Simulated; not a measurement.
# What LaH3 (model cell, started as ReO3 type) distorts into, part 3 of 3

Which phase does LaH3 (model cell, started as ReO3 type) fall into along its unstable mode, and how much energy does it gain?

DFT PBE, scalar-relativistic, plane waves, PAW.

So far. Step 5 (Energy along the mode, all amplitudes (two of the runs …): The lowest of the steps tried is at 0.32 Å, 4.67 meV/atom below the parent; the bottom of the well need not coincide with a step. Step 7 (The new phase in its own primitive cell): The largest force component left is 0.14 meV/Å and the pressure is 0.000 GPa, within the tolerances set. The cell now holds 16.78 Å³/atom. The relaxed cell has a = 4.980, c = 9.372 Å (conventional setting).

The structure was built from a prototype and need not be the compound's stable phase.

**8. Modes of the new phase, k-mesh 6×6×6**

A relaxed structure may still be a saddle point, so its zone-centre modes are computed. The response to a homogeneous field gives the Born charges and the dielectric tensor, and its change with displacement the Raman tensors.

Input file input.yaml:

```yaml
crystal:
  lattice:
    - [2.4901448503, 1.4376857997, 3.1239991253]
    - [-2.4901448503, 1.4376857997, 3.1239991253]
    - [0.0, -2.8753715993, 3.1239991253]
  atoms:
    - { symbol: La, position: [0.0, 0.0, 0.0] }
    - { symbol: H, position: [0.8279112571, 0.5, 0.1720887429] }
    - { symbol: H, position: [0.5, 0.1720887429, 0.8279112571] }
    - { symbol: H, position: [0.1720887429, 0.8279112571, 0.5] }
kpoints:
  mp_grid: { grid: [6, 6, 6] }
hamiltonian:
  xc: pbe
scf:
  occupations: { method: fixed }
output:
  eigenvalues: true
phonons:
  method: dfpt
  dielectric: true
  rigid_motions: translations
  raman: true
```

The run is started by

```sh
> dft run input.yaml --threads 4 --pin off --max-ram 7168MiB --backend cpu --events-out ev --progress --plain --runs-dir out
```

Numbers of over 12 decimals in the logs are rounded to 6 here.

Log:

```text
[...]
Crystal: 4 atoms, lattice volume = 67.104 Å³
Basis set: ecut = 420 eV, 1301 PW (Γ), exchange–correlation on 60×60×60 points (8 copies of the dense FFT grid, shifted against one another)
Bands: 11, of which v1, the nominal top of the filled ones, is band 7 counted from 1 (6 counted from 0)
Symmetry: 6 space group operations
k-points: 112 of 216 (irreducible under 1 space group operation, time reversal used)
[...]
SCF iter   1: F=—  HF=-6298.553146 eV  |F-HF|=—  |Δ(HF+E_count)|=         —  Δρ=6.23e-3  dr2=2.02e-2  ethr=1.77e-3  ⟨swp⟩=3.2  Hψ=5774  notcnv=0  defer=131
[...]
SCF iter   7: F=-6298.551113 eV  HF=-6298.551113 eV  |F-HF|=4.64e-11  |Δ(HF+E_count)|=   1.34e-9  Δρ=1.34e-7  dr2=1.07e-11  ethr=1.00e-12  ⟨swp⟩=9.1  Hψ=8030  notcnv=0
SCF 1 converged in 7 iterations: F = -6298.551113 eV  dr2 = 1.07e-11
[...]
NSCF: frozen V_eff on 6 k-points
DFPT response loops at Γ: preconditioner auto → none (the input reference at scf.mixing.eps_inf says where Resta's filter doesn't serve); β = 0.50; Broyden in place of MSR1
── the response to a field inside a basis, on 8×8×8 k-points: an SCF that follows is theirs, and a resumed run solves both again ──
Bands: 8, of which v1, the nominal top of the filled ones, is band 7 counted from 1 (6 counted from 0)
k-points: 60 of 512 (time reversal used)
[...]
Eigensolver: Dense (60 Hₖ)
SCF iter   1: F=—  HF=-6298.550747 eV  |F-HF|=—  |Δ(HF+E_count)|=         —  Δρ=2.37e-4  dr2=7.89e-6  ethr=1.00e-1
[...]
SCF iter   6: F=-6298.550758 eV  HF=-6298.550758 eV  |F-HF|=3.64e-12  |Δ(HF+E_count)|=  5.18e-11  Δρ=3.76e-8  dr2=9.41e-13  ethr=1.00e-12
SCF 1 converged in 6 iterations: F = -6298.550758 eV  dr2 = 9.41e-13
[...]
SCF converged after 7 iterations
Free energy (F): -6298.551113 eV
[...]
Internal energy: -6298.551113 eV  (E = F + TS)
E sigma→0 (E₀):  -6298.551113 eV
Fermi energy:    3.473340 eV
[...]
--- Band table (eV; the first three rows and the last of 112) ---
  k-point 0: bands = [... 3 lower, -11.1220, -0.1427, 2.4511, 2.4511, 6.7175, 6.7175, 6.7539, 6.9228]
  k-point 1: bands = [... 3 lower, -11.1552, 0.1637, 2.3345, 2.5576, 6.6516, 6.7149, 6.7948, 6.9272]
  k-point 2: bands = [... 3 lower, -11.1873, 0.8199, 2.1353, 2.6797, 6.6619, 6.7216, 6.7945, 6.9725]
  k-point 111: bands = [... 3 lower, -11.4972, 2.8351, 2.8406, 2.8406, 4.9572, 6.7372, 6.7372, 6.7531]
--- Phonons (Γ-DFPT): 4 representative perturbations + reference, on 112 of 216 k-points (Σ response iterations 12) ---
  k mesh reduced under 1 symmetry operation, with k and −k counted as one. Each operation leaves every solved perturbation unchanged. A smaller set is not considered because the run solves the response to a homogeneous field
  ASR residual: 3.794e-5 → 0.000e0 eV/Å²; symmetrization residual: 1.984e-7 eV/Å²
  ASR residual per site (eV/Å²): 2.72e-5 3.75e-5 3.75e-5 3.79e-5
[...]
ε∞ (high-frequency dielectric tensor):
        4.247351     0.000000    -0.000000
        0.000000     4.247351     0.000000
       -0.000000     0.000000     5.091230
  softest optical mode at Γ: -336.28 cm⁻¹; the repairs (sum rule, projections) moved no ω² at Γ by more than (3.38 cm⁻¹)²
  Born effective charges Z* (e; rows j = field, columns β = displacement):
    site 0:
         2.63867    0.00000   -0.00000
         0.00000    2.63867    0.00000
        -0.00000    0.00000    3.55737
    site 1:
        -0.99277    0.19609    0.28513
         0.19609   -0.76634   -0.16462
         0.35782   -0.20659   -1.18579
    site 2:
        -0.99277   -0.19609   -0.28513
        -0.19609   -0.76634   -0.16462
        -0.35782   -0.20659   -1.18579
    site 3:
        -0.65313   -0.00000    0.00000
        -0.00000   -1.10598    0.32924
         0.00000    0.41317   -1.18579
  Z* charge neutrality: 8.932e-4 e pre-enforcement
  solved inside a basis spanned on kpoints, on 8×8×8 k-points: ε∞ is read to err by 1.3e-2, Z* by 1.2e-2 e (field_mesh: kpoints solves on kpoints); Z* is corrected for what the basis lacks
  Raman tensors (in the event stream and the table raman_tensors.tsv): an entry may err by 2.8e-2 Å², one of the second-order susceptibility by 2.9e-2 pm/V (basis, points and sum rule); their sum over the sites missed zero by 4.584e-5 Å² ahead of its enforcement
  optical modes at Γ without the LO–TO term, one row a degenerate level:
      ω (cm⁻¹)  modes    IR ((D/Å)²/amu)  static Raman (Å⁴/amu)  depolarisation
       -336.28      2            27.3956                37.9219           0.750
       -218.15      1            15.9605                 0.0000               —
        645.43      2            22.2599               178.7615           0.750
        751.00      1             0.0000               549.6949           0.039
       1155.81      1            94.4100                 0.0000               —
       1222.78      2            73.3786               641.2776           0.750
  optical modes at Γ + LO–TO along q̂ = [1.0000, 0.0000, 0.0000]:
      ω (cm⁻¹)  modes    IR ((D/Å)²/amu)  static Raman (Å⁴/amu)  depolarisation
       -336.28      1            13.6978                18.9610           0.750
       -218.15      1            15.9605                 0.0000               —
       -194.53      1             7.1740                29.5923           0.750
        645.43      1            11.1299                89.3808           0.750
        701.43      1             8.7951                81.1592           0.750
        751.00      1             0.0000               549.6949           0.039
       1155.81      1            94.4100                 0.0000               —
       1222.78      1            36.6893               320.6388           0.750
       1343.46      1            45.5480               367.3490           0.750
  optical modes at Γ + LO–TO along q̂ = [0.0000, 1.0000, 0.0000]:
      ω (cm⁻¹)  modes    IR ((D/Å)²/amu)  static Raman (Å⁴/amu)  depolarisation
       -336.28      1            13.6978                18.9610           0.750
       -218.15      1            15.9605                 0.0000               —
       -194.53      1             7.1740                29.5923           0.750
        645.43      1            11.1299                89.3808           0.750
        701.43      1             8.7951                81.1592           0.750
        751.00      1             0.0000               549.6949           0.039
       1155.81      1            94.4100                 0.0000               —
       1222.78      1            36.6893               320.6388           0.750
       1343.46      1            45.5480               367.3490           0.750
  optical modes at Γ + LO–TO along q̂ = [0.0000, 0.0000, 1.0000]:
      ω (cm⁻¹)  modes    IR ((D/Å)²/amu)  static Raman (Å⁴/amu)  depolarisation
       -336.28      2            27.3956                37.9219           0.750
        145.63      1             7.4876                 0.0000               —
        645.43      2            22.2599               178.7615           0.750
        751.00      1             0.0000               549.6949           0.039
       1222.78      2            73.3786               641.2776           0.750
       1398.62      1           102.8828                 0.0000               —
```

Run time: 45 s. Hardware: 4 threads of Arm Neoverse V2, shared host; peak memory 0.83 GiB; 2.9 min of CPU time.

This step gave:

```yaml
sum_rule_residual_before_enforcement: 3.79e-5 eV/Å²
miss_of_the_charge_sum_rule: 8.93e-4 e
estimated_error_of_the_dielectric_tensor: 0.01327
estimated_error_of_the_born_charges: 0.01195 e
point_group: 32
highest_optical_mode_at_the_zone_centre_no_lo_to_term: 1223 cm⁻¹
lowest_optical_zone_centre_mode: -336.3 cm⁻¹
mean_high_frequency_dielectric_constant: 4.529
largest_born_charge_third_of_the_trace: 2.945 e
top_of_the_zone_centre_spectrum_with_the_field: 1399 cm⁻¹
```

Without the LO-TO term. Patterns of degenerate modes are one choice out of their space. The modes at Γ (shares of kinetic energy by element, %) (negative means imaginary):

```
mode  frequency (cm⁻¹)  symmetry  La %  H %
   1            -336.3         E     1   99
   2            -336.3         E     1   99
   3            -218.2        A2     1   99
   4               0.0  acoustic    98    2
   5               0.0  acoustic    98    2
   6               0.0  acoustic    98    2
   7             645.4         E     1   99
   8             645.4         E     1   99
   9             751.0        A1     0  100
  10            1155.8        A2     1   99
  11            1222.8         E     1   99
  12            1222.8         E     1   99
```

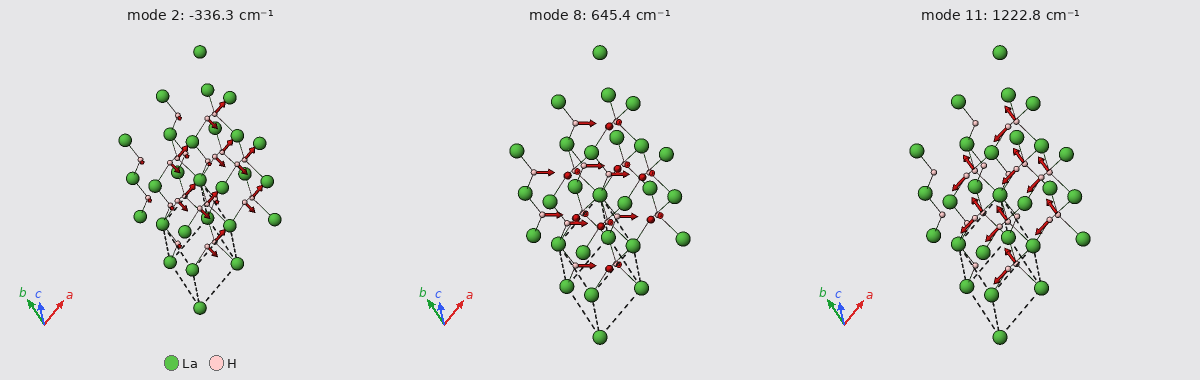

Displacement patterns of modes 2, 8 and 11 at Γ; arrows are exaggerated. Bonds to atoms that aren't drawn are left out. 2×2×2 cells are drawn. Some periodic images of atoms are drawn too.

Optical modes at the zone centre, without and with the macroscopic field of the longitudinal modes; each column is sorted by frequency, so a row need not hold one and the same mode. Modes with and without the field, by row:

```
rank among optical modes  no field (cm⁻¹)  q along (1, 0, 0) (cm⁻¹)  q along (0, 0, 1) (cm⁻¹)
                       1           -336.3                    -336.3                    -336.3
                       2           -336.3                    -218.2                    -336.3
                       3           -218.2                    -194.5                     145.6
                       4            645.4                     645.4                     645.4
                       5            645.4                     701.4                     645.4
                       6              751                       751                       751
                       7             1156                      1156                      1223
                       8             1223                      1223                      1223
                       9             1223                      1344                      1399
```

Born charge (rows field, columns displacement) (e), principal values of the symmetric part by kind of site:

```
atom  atoms with these values    low  middle   high   mean
 La1                        1   2.64    2.64   3.56   2.94
  H2                        3  -1.52   -0.77  -0.65  -0.98
```

In full for H2:

```
-0.99  0.20  0.29
 0.20 -0.77 -0.16
 0.36 -0.21 -1.19
```

High-frequency dielectric tensor:

```
4.25 0.00 0.00
0.00 4.25 0.00
0.00 0.00 5.09
```

Transverse modes; imaginary modes are left out. Infrared lines, with heights relative to the strongest:

```
position (cm⁻¹)  label  relative intensity
            645      E                  24
            751     A1                 0.0
           1156     A2                 100
           1223      E                  78
```

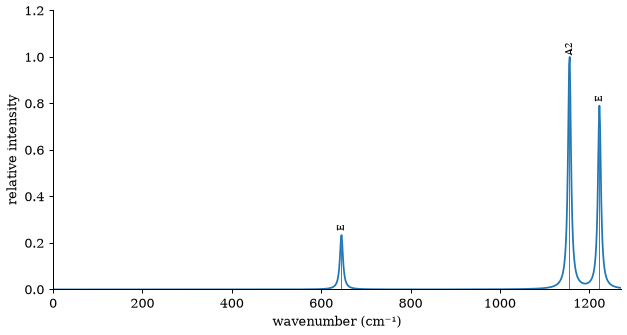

The infrared spectrum, broadened with Lorentzians of width 8 cm⁻¹; bars mark the lines.

Activity x (w_L - w)^4 (n + 1)/w, 532 nm, 300 K; imaginary modes are left out; the tensors are static ones, while 532 nm light lies above the computed direct gap, where resonance would change the heights; modes without the macroscopic field alone. Lines of the Raman spectrum (strongest = 100):

```
position (cm⁻¹)  label  relative intensity
            645      E                  39
            751     A1                 100
           1156     A2                 0.0
           1223      E                  63
```

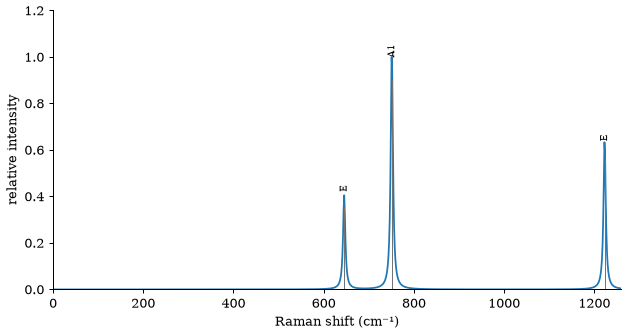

The Raman spectrum, broadened with Lorentzians of width 6 cm⁻¹; bars mark the lines.

Before it was imposed, the acoustic sum rule was missed by 3.8e-5 eV/Å² and the charge sum rule by 8.9e-4 e. Small misses are needed for a sound result but don't prove that mesh and cutoff are converged. The lowest optical mode is imaginary, 336.3i cm⁻¹, so the energy falls along it.

**9. What came out**

```
unstable mode of the parent                                                      : q = (0, 0, 0), 254i cm⁻¹
depth at the lowest point sampled                                                : 4.67 meV/atom
largest atomic shift at that point                                               : 0.32 Å
space group reached (within 0.01 Å)                                              : R32
energy gained over the parent (first relaxation, on the mesh of the frozen mode) : 82.1 meV/atom
volume per atom, phase reached                                                   : 16.8 Å³
gap on the k-mesh, phase reached                                                 : 1.48 eV
lowest optical zone-centre mode, phase reached                                   : -336 cm⁻¹
highest optical mode at the zone centre (no LO-TO term), phase reached           : 1223 cm⁻¹
```

What this shows: Along this mode the structure falls into R32, 82.1 meV/atom below the parent. At the parent's cell the well is 4.671 meV/atom deep on the steps tried, with its lowest point at a shift of 0.32 Å. Relaxing atoms and cell changes the gain by +77.40 meV/atom against the lowest step (energies at zero smearing). Most of the total comes from this relaxation. The new phase still has an imaginary mode at the zone centre of its cell, so it is a saddle point on the way to a lower structure. Of the 6 patterns followed to their end from this parent, this one ends 154 meV/atom above the lowest, Cmcm. Each path keeps the symmetry of its pattern, so a lower phase may lie along a pattern not tried. Spin-orbit coupling is left out, which can matter for the heavy elements here. The starting cell was built on a prototype and not taken from a measurement, so the phase need not exist.

[Logs are printed without paths, hosts, clocks, repeated set-up lines and the standing remarks that a program may print on its own settings, such as how far it seeks lower states.]

[Hosts, paths, dates, database ids (printed as entryN), source tags and the programs' standing remarks are cut or masked in the printed files.]
